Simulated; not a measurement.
# V_Li in Li₂O: formation energy and charge states

A Li vacancy (V_Li) in Li₂O (Fm3̄m), in a supercell of 96 atoms. The total energies were computed with PBE. Zero on the horizontal axis is the valence edge.

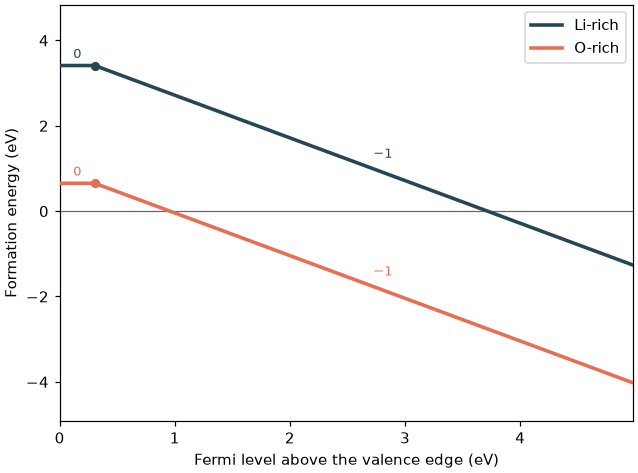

As the Fermi level rises through the gap, the lowest state goes 0 → −1. The transition level is ε(0/−1) = 0.30 eV above the valence edge. Going from Li-rich to O-rich conditions lowers all formation energies by 2.76 eV and leaves the transition levels where they are. Under Li-rich and O-rich conditions the energy falls below zero for some positions of the Fermi level, where the crystal would take up the defect by itself. Compounds other than the host aren't considered in these limits. Charge states from 0 to −1 were run. Charged states carry corrections for the periodic images and the potential's zero, of up to 0.34 eV. The gap of 4.98 eV is that of PBE, which is as a rule too small; with a hybrid functional levels can move by an eV or more too.

Wall times in the study that this comes from, which may hold more runs than are used here, all on 4 threads of Arm Neoverse V2, shared host:

| run | level | formula | atoms | charge | k-mesh | cutoff | runs | wall time |
| --- | --- | --- | --- | --- | --- | --- | --- | --- |
| relaxation of atoms | PBE, spin-polarised | Li63O32 | 95 | 0 | 1×1×1 | 420 eV | 1 | 63 s |
| relaxation of atoms | PBE | Li63O32 | 95 | -1 | 1×1×1 | 420 eV | 1 | 19 s |
| SCF | PBE | Li2O | 12 | 0 | 2×2×2 | 420 eV | 2 | 0.35 s each |
| SCF and fields at the nuclei, from a saved state | PBE, spin-polarised | Li63O32 | 95 | 0 | 1×1×1 | 420 eV | 1 | 16 s |
| SCF, from a saved state | PBE | Li63O32 | 95 | -1 | 1×1×1 | 420 eV | 1 | 3.9 s |
| SCF, from a saved state | PBE, spin-polarised | Li63O32 | 95 | 0 | 1×1×1 | 420 eV | 1 | 15 s |
| SCF and bands | PBE | Li2O | 3 | 0 | 10×10×10 | 420 eV | 1 | 0.65 s |
| place-levels (post-processing) | PBE | Li63O32 | 95 | 0 | – | – | 1 | 0.22 s |

Each time is that of one step. Some steps read the files of earlier runs, which need not all be listed here.
